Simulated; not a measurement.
**Single-point calculation of SnNH$_{2}$F**

System: SnNH$_{2}$F.
Method: HF/def2-TZVPP, RHF, core potentials def2-TZVPP.

The geometry was optimised with PBE0/def2-SVP.

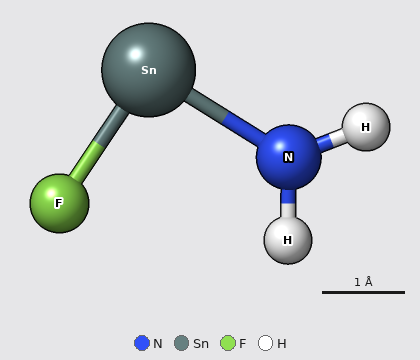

*The structure as given in the input (ball-and-stick view, seen on its broad side). Sticks mark near contacts.*

Bond lengths as drawn: F–Sn 1.97 Å, H–N 1.02 Å and N–Sn 2.02 Å.

## The input
```yaml
crystal:
  periodic: [false, false, false]
  atoms:
    - {symbol: N, position_ang: [-0.305600, 0.500725, -0.394654]}
    - {symbol: Sn, position_ang: [0.342675, -0.054857, 1.438263]}
    - {symbol: F, position_ang: [0.972105, -1.787065, 0.755015]}
    - {symbol: H, position_ang: [-0.753008, 1.378485, -0.638970]}
    - {symbol: H, position_ang: [-0.206272, -0.110988, -1.201154]}
basis:
  gaussian:
    orbitals: def2-TZVPP
magnetization:
  spin_polarized: false
  initial_magnetization: 0
hamiltonian:
  xc: hf
```

Command:
```bash
dft run job.yaml --threads 1 --pin off --max-ram 3480MiB --events-out events.jsonl --progress --plain --runs-dir runs
```

## What the program printed
```
Functional definition: HF
  name "HF"
  exchange = exact_x
  correlation = 0
1025 factors; their error is unknown
mean field evaluation 1: about -10023.2725 eV, gradient 4.9e1 eV
mean field evaluation 2: about -10025.5194 eV, gradient 3.8e1 eV
mean field evaluation 4: about -10027.9187 eV, gradient 6.7e-1 eV
mean field evaluation 8: about -10028.3124 eV, gradient 7.9e-1 eV
mean field -10028.31302606 eV, -368.5337062729 hartree, gradient 4.3e-5 eV, S^2 0.000000; 0 other end points of the search recorded, 0 dependent functions left out
reference -10028.31302606 eV, -368.5337062729 hartree; 20, 20 occupied and 120, 120 virtual orbitals, 1025 factors
Total energy: -10028.31302606 eV, -368.5337062729 hartree
```

## Key numbers

```json
{"quantity": "outcome", "value": "converged"}
{"quantity": "total energy", "value": "−368.533706 hartree"}
{"quantity": "basis functions", "value": "140"}
{"quantity": "SCF solution under orbital rotations", "value": "stable"}
{"quantity": "hardware", "value": "1 thread of Arm Neoverse V2, 24 GiB of memory available, shared host"}
{"quantity": "wall time", "value": "1.3 s"}
{"quantity": "peak memory", "value": "0.22 GiB"}
```
